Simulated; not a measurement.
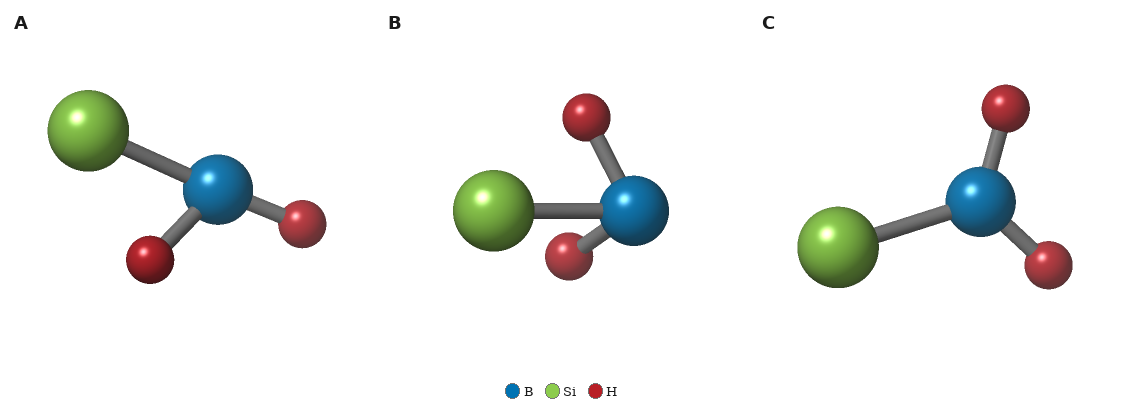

3 stationary structures of one formula. Charge 0, doublet. Geometries: PBE0-D4/def2-TZVP. Electronic energies: UHF-CCSD(T) (frozen core)/def2-TZVPP, without zero-point energy. No frequency run is at hand to confirm each as a minimum.

Which is lowest in energy, and by how much?

A is lowest (Cs); C lies 8.2 kJ/mol above it (C2v), B lies 89.9 kJ/mol above it (Cs).

The determinant isn't a pure spin state (⟨S²⟩ up to 0.96).

Cost: 3 timed runs behind this (CCSD(T)/def2-TZVPP; inputs of 4 atoms) needed 3.7 to 7.5 s of wall time each, on 2 threads of Arm Neoverse V1. The hosts were shared, so the times are rough. The program was a development build.
